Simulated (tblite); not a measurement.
**C$_{6}$H$_{9}$N: molecular dynamics**

The run: molecular dynamics of C$_{6}$H$_{9}$N, SMILES CCc1cc[nH]c1. Method and program: GFN2-xTB Langevin dynamics, gas phase (tblite 0.8.0).

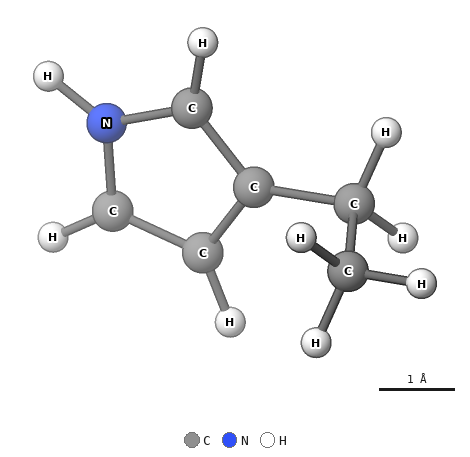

Fig. 1: The input geometry (ball-and-stick view, seen at a tilt). Bond lengths as drawn: C–C 1.37 to 1.53 Å, C–H 1.07 to 1.09 Å, C–N 1.36 Å and H–N 1.01 Å.

Input file:
```
{"job": {"dt": 1.5, "steps": 5000, "equilibration": 400, "friction": 0.005, "h_mass": 4.0, "temperature": 600, "xc": "GFN2-xTB", "basis": "xTB", "kind": "md"}, "charge": 0, "multiplicity": 1}
C      2.168353     0.108047     0.599301
C      1.298921    -0.566278    -0.463670
C     -0.139290    -0.197106    -0.297832
C     -1.051261    -0.771778     0.617362
C     -2.245565    -0.123613     0.471612
N     -2.098030     0.823114    -0.490855
C     -0.822702     0.787132    -0.963048
H      1.841165    -0.183332     1.594684
H      3.211432    -0.176688     0.478257
H      2.091963     1.190012     0.517666
H      1.408371    -1.650237    -0.381273
H      1.640903    -0.263626    -1.455862
H     -0.842012    -1.574445     1.296796
H     -3.180418    -0.266888     0.976994
H     -2.818789     1.448352    -0.809332
H     -0.493436     1.453110    -1.736445
```

The first line tells a small driver script what to run in tblite; the rest is the geometry in Å.

Hardware: 1 CPU thread, shared host.

Launch command:
```bash
OMP_NUM_THREADS=1 python <driver script> task.json out
```

Log:
```
t/fs     T/K   E - E0/eV
     0.0    586.7     0.0000
   337.5    269.5     1.1730
   675.0    500.7     1.1848
  1012.5    547.7     1.2659
  1350.0    457.5     0.9012
  1687.5    675.6     0.8226
  2025.0    531.3     0.6068
  2362.5    503.0     0.8668
  2700.0    485.5     1.3037
  3037.5    528.4     1.1842
  3375.0    535.4     1.2617
  3712.5    466.9     1.3037
  4050.0    735.8     0.7910
  4387.5    550.1     1.0222
  4725.0    599.9     1.0884
  5062.5    394.2     1.2436
  5400.0    655.8     1.2007
  5737.5    547.9     1.0387
  6075.0    528.4     1.4358
  6412.5    426.7     0.9372
  6750.0    610.6     0.8068
  7087.5    840.1     0.7129
  7425.0    968.3     0.7928
  7762.5    598.8     1.2643
  8100.0    665.3     1.0154
```

Trajectory as extended XYZ (Å, eV, eV/Å), 7 of the 25 frames kept, from step=0 to step=5400:
```
16
Properties=species:S:1:pos:R:3:forces:R:3 step=0 time_fs=0.0 energy=-553.77422 temperature=586.7
C     2.1684    0.1080    0.5993    0.0010  -0.0010  -0.0010
C     1.2989   -0.5663   -0.4637    0.0010   0.0010   0.0000
C    -0.1393   -0.1971   -0.2978    0.0020  -0.0010   0.0000
C    -1.0513   -0.7718    0.6174    0.0010  -0.0020   0.0010
C    -2.2456   -0.1236    0.4716   -0.0010   0.0000   0.0010
N    -2.0980    0.8231   -0.4909   -0.0010  -0.0010  -0.0020
C    -0.8227    0.7871   -0.9630    0.0020   0.0010  -0.0010
H     1.8412   -0.1833    1.5947    0.0000  -0.0020  -0.0020
H     3.2114   -0.1767    0.4783    0.0000  -0.0010   0.0020
H     2.0920    1.1900    0.5177   -0.0020   0.0020   0.0010
H     1.4084   -1.6502   -0.3813   -0.0020   0.0020   0.0010
H     1.6409   -0.2636   -1.4559    0.0000   0.0000   0.0000
H    -0.8420   -1.5744    1.2968    0.0000   0.0000   0.0010
H    -3.1804   -0.2669    0.9770   -0.0010   0.0010   0.0020
H    -2.8188    1.4484   -0.8093    0.0000   0.0000   0.0000
H    -0.4934    1.4531   -1.7364   -0.0010   0.0010   0.0000
16
Properties=species:S:1:pos:R:3:forces:R:3 step=900 time_fs=1350.0 energy=-552.87298 temperature=457.5
C     0.2864   -0.0498    1.0266    0.6110  -0.3320   2.7100
C    -0.8388    0.9457    1.0608   -1.5560   0.1730  -1.7830
C    -1.4320    0.9330   -0.3456   -0.7010   1.0090  -1.5350
C    -2.2735    0.0032   -0.9989   -0.3930  -1.2900   1.5330
C    -2.3448    0.2365   -2.3247    0.3130   0.6120   0.4540
N    -1.6568    1.3487   -2.5886    1.2400   1.8690   1.5930
C    -1.1916    1.8488   -1.3679    1.9880   0.0570   0.0790
H     1.1370    0.4784    0.6049    0.3300  -0.4590   0.3770
H     0.4600   -0.5032    2.0958    0.2130   1.1150  -1.7830
H     0.0589   -0.8852    0.4340   -0.3400  -1.0250  -0.9000
H    -0.4220    1.9365    1.1340   -0.1340   0.4010   0.7660
H    -1.6581    0.7336    1.7628    0.5530   0.1060   0.0430
H    -2.8596   -0.7436   -0.5097    0.1650  -0.5300   0.1980
H    -2.6272   -0.3119   -3.1453   -1.1860  -1.2140  -1.1500
H    -1.6221    1.8023   -3.4853    0.1790   0.1490   0.1200
H    -0.3957    2.6351   -1.2427   -1.2830  -0.6410  -0.7220
16
Properties=species:S:1:pos:R:3:forces:R:3 step=1800 time_fs=2700.0 energy=-552.47050 temperature=485.5
C    -2.8691   -0.1706    4.1579    3.5630  -0.7930  -0.8030
C    -3.0720   -0.6290    2.6176   -0.5480   1.9940   2.7420
C    -2.6576    0.4165    1.6314   -0.3590   0.8690   0.6610
C    -1.8226    0.1266    0.5470    1.3670  -2.0150   0.7470
C    -1.6025    1.2083   -0.1974   -1.7210   2.6040   1.5860
N    -2.2838    2.3092    0.4079    0.1490  -1.3690  -0.2280
C    -2.8955    1.7697    1.5627   -0.3060   1.1760  -0.2150
H    -2.1734   -0.9138    4.8129   -1.6540   1.3450  -1.6920
H    -2.2559    0.7508    4.0632   -0.3590  -0.4220   0.4310
H    -3.7156    0.0457    4.7388   -1.1490   0.0250   0.2150
H    -4.1278   -0.8320    2.5865   -0.4050  -0.3270  -0.5590
H    -2.4790   -1.4738    2.4739    0.6320  -1.4310  -0.3760
H    -1.1593   -0.7479    0.5846   -0.8190   0.1630  -0.6480
H    -0.8765    1.3196   -0.9068    1.0660   0.5210  -1.7680
H    -2.4858    3.2203   -0.0937    0.3290  -1.6180   1.2050
H    -3.3338    2.4295    2.3561    0.2140  -0.7220  -1.2970
16
Properties=species:S:1:pos:R:3:forces:R:3 step=2700 time_fs=4050.0 energy=-552.98325 temperature=735.8
C    -4.9477    1.3672    4.8903   -0.5550  -1.7080   1.2410
C    -4.8393    1.0052    3.4374   -3.0750   1.4110  -1.5900
C    -3.5593    0.3658    3.2072    1.0690   0.2150   0.3660
C    -3.2709   -0.9906    3.3608    2.2270   0.3330  -1.1430
C    -1.9011   -1.0796    3.1138   -1.3370   0.8710   0.1990
N    -1.3583    0.1605    2.9252   -0.2090  -1.5070   0.4110
C    -2.3462    1.0443    3.0725   -1.2960   2.3620  -0.4310
H    -3.9793    1.6803    5.1040    1.6150   0.8290   1.0250
H    -5.6324    2.1263    5.1853   -0.7190   0.4870  -0.2050
H    -5.1470    0.4662    5.5558    0.1390   0.8610  -0.9130
H    -4.8771    2.0018    2.8143   -0.1140  -1.6450   0.9080
H    -5.7735    0.3740    3.1483    1.6310   0.8380   0.0820
H    -3.8812   -1.8454    3.4527   -0.5920  -0.2320   0.1780
H    -1.3677   -1.9540    3.0262    1.2200  -1.3890  -0.0770
H    -0.3869    0.2889    2.7158    0.1080   0.3200   0.0610
H    -2.2068    2.1847    3.0335   -0.1110  -2.0480  -0.1110
16
Properties=species:S:1:pos:R:3:forces:R:3 step=3600 time_fs=5400.0 energy=-552.57353 temperature=655.8
C    -6.1149   -0.7153    3.9207   -2.7440   0.2760  -0.2400
C    -6.1120    0.6644    4.7303    1.3260  -1.6710  -2.8430
C    -4.7415    1.0591    5.1458    0.6220  -0.7960   1.0950
C    -3.5671    1.2389    4.3887    0.4930   1.2040  -0.2580
C    -2.5473    1.7585    5.1491    0.1190  -0.1170   1.7310
N    -2.9875    1.6481    6.4691   -2.7700  -1.0050  -2.7630
C    -4.3425    1.2234    6.4314    0.5320   1.2900   2.8030
H    -5.9680   -1.6693    4.4053    1.2860   0.3950   0.8120
H    -7.1867   -1.0109    3.5738    1.1490   1.3700   0.1400
H    -5.5355   -0.5909    3.0349    0.5030  -0.2230  -0.3660
H    -6.7615    0.5074    5.5194   -1.1170   0.2580   1.6310
H    -6.4381    1.4387    4.0193   -0.3450  -0.2930   0.2720
H    -3.5917    1.1617    3.3540    0.2730  -0.0650  -1.5310
H    -1.5290    2.2571    5.0828   -1.5490  -1.1840  -0.6560
H    -2.4989    2.0798    7.1762    0.7340   0.7320   1.9040
H    -5.0032    1.2482    7.3867    1.4880  -0.1700  -1.7310
16
Properties=species:S:1:pos:R:3:forces:R:3 step=4500 time_fs=6750.0 energy=-552.96746 temperature=610.6
C    -4.6638   -1.0381    5.9840    0.7770   0.7830  -1.6880
C    -4.6638    0.4638    6.0437    0.1280   1.1210  -0.5790
C    -3.4278    1.0519    6.5223    2.1950   1.8870   2.1050
C    -2.6534    0.5156    7.5578    0.2210  -0.2650   0.9200
C    -1.7268    1.4487    7.9747    0.4340  -1.7970   1.0790
N    -1.8764    2.5401    7.2571   -0.0400   2.0900  -1.6280
C    -2.8680    2.3276    6.3617   -1.5470  -0.7560  -1.0690
H    -4.7467   -1.4852    6.9289    0.4000  -0.5940   1.0370
H    -5.5664   -1.1490    5.4779   -1.6460  -1.3070  -0.9940
H    -3.8479   -1.4012    5.3250   -0.3660   0.0020   0.8350
H    -5.5340    0.8033    6.5986   -0.0620   0.0640   0.5910
H    -4.7711    0.9691    5.0952   -0.5000  -0.4540  -1.0300
H    -2.9014   -0.4186    8.0093    0.4380  -0.2910   0.2020
H    -0.8883    1.4008    8.6479   -0.2760  -0.2770   0.2610
H    -1.3664    3.4319    7.3743   -0.4220  -0.9390  -0.2530
H    -3.1839    2.9466    5.5480    0.2650   0.7320   0.2090
16
Properties=species:S:1:pos:R:3:forces:R:3 step=5400 time_fs=8100.0 energy=-552.75882 temperature=665.3
C    -2.1941    0.3443    4.0414   -1.7000  -0.9180   0.2520
C    -1.5013   -0.1673    5.3226    1.3270  -1.6610  -0.8350
C    -2.2075    0.3971    6.4800    0.5930   0.6150   1.7940
C    -1.9264    1.5914    7.2438    0.1910  -1.0710  -0.9610
C    -2.6626    1.5491    8.3788    0.1110   1.5670   1.5670
N    -3.5207    0.4937    8.3485    2.1550  -0.9400  -1.5420
C    -3.0237   -0.2786    7.3130   -2.7770  -1.4600  -0.8150
H    -3.3130    0.0506    4.0423    1.6430   0.1390   0.1220
H    -2.2046    1.3950    4.1929    0.0560   1.0570  -0.4020
H    -1.8263    0.0938    3.0366    0.3300  -0.1120   0.7330
H    -0.4096    0.1551    5.3686   -1.1790  -0.2600  -0.3330
H    -1.4732   -1.3402    5.4225   -0.2360   1.9820  -0.3730
H    -1.1937    2.2803    6.9201    0.2980   0.6560   0.1510
H    -2.4709    2.1929    9.2637   -0.8140  -0.4260  -0.8490
H    -4.0933   -0.0253    8.9592   -0.4040   0.3570   1.2640
H    -3.5617   -1.2095    7.0663    0.4060   0.4760   0.2280
```

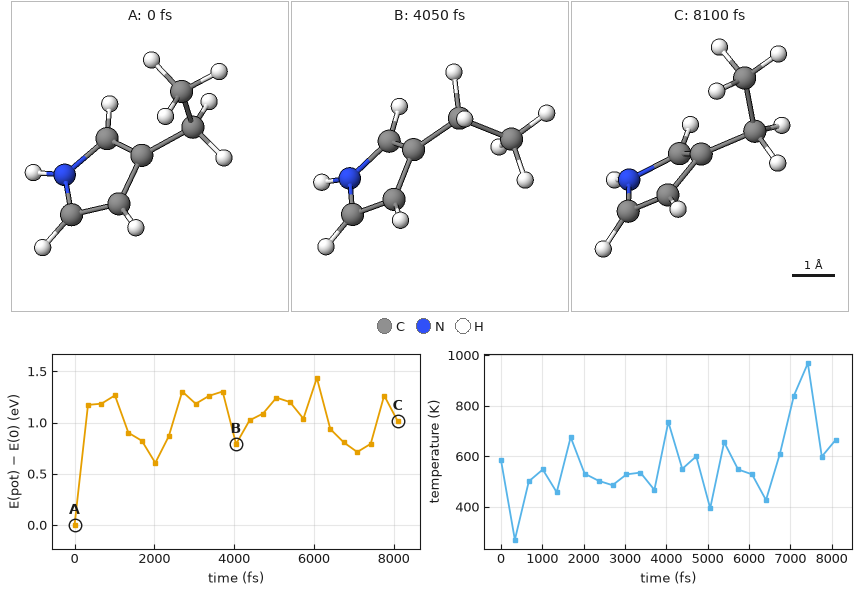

Fig. 2: Frames of the molecular dynamics (ball-and-stick, seen at a tilt) above the curves, on which the letters mark them. The trajectory kept here has 25 frames over 8100 fs. The temperature starts at 587 K, ranges from 270 to 968 K and averages 625 K over the second half. The potential energy ends 1.015 eV above its first value. After an unweighted best fit of the last frame on the first, the root-mean-square displacement is 0.78 Å, and H8 has moved furthest (1.85 Å).

Results in brief:

| quantity | value |
| --- | --- |
| outcome | finished |
| mean temperature over the second half | 625 K |
| trajectory | 25 frames kept, 8100 fs |
| wall time | 30 s |
| peak memory | 0.32 GiB |

Hardware: one thread of AMD EPYC 7B13. The machine was shared with other jobs.
